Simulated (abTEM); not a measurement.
# High-resolution microscope picture of Cu₂O along [001]

Cu₂O in the cubic space group Pn3̄m, a = 4.327 Å. Simulated picture (abTEM, multislice) for a parallel beam of 200 keV electrons through 22 Å of crystal, with a spherical aberration of −8.0 µm and a 35 mrad aperture. Underfocus counts as positive. On the right, the intensity at the marked columns in five pictures at separate settings of the focus.

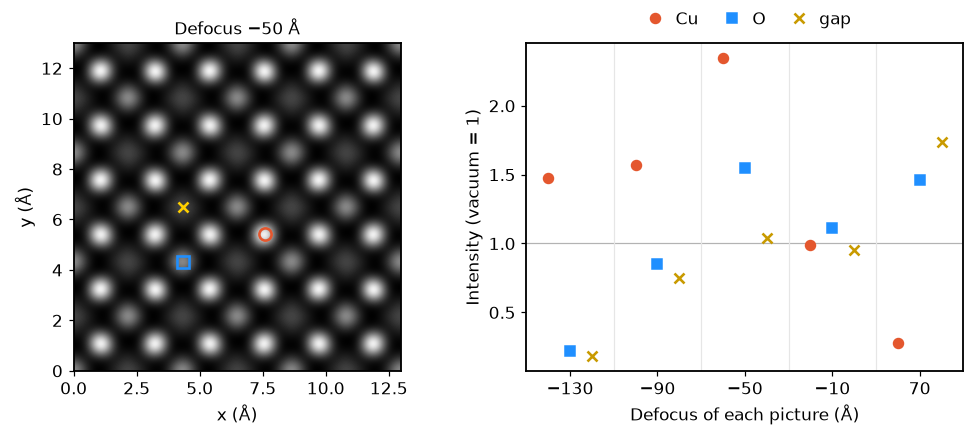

The Cu column is dark at a defocus of 70 Å (0.28 of the vacuum level) and bright at −50 Å (2.34). Whether atoms look dark or bright is a matter of focus, which is why such pictures are read beside a simulation. In the picture shown, the darkest of these places is the gap between the columns (1.04) and the brightest the Cu column (2.34).

Measured cost: 8.2 s on 1 thread of Arm Neoverse N1, shared host (abTEM, HRTEM image, Cu2O).
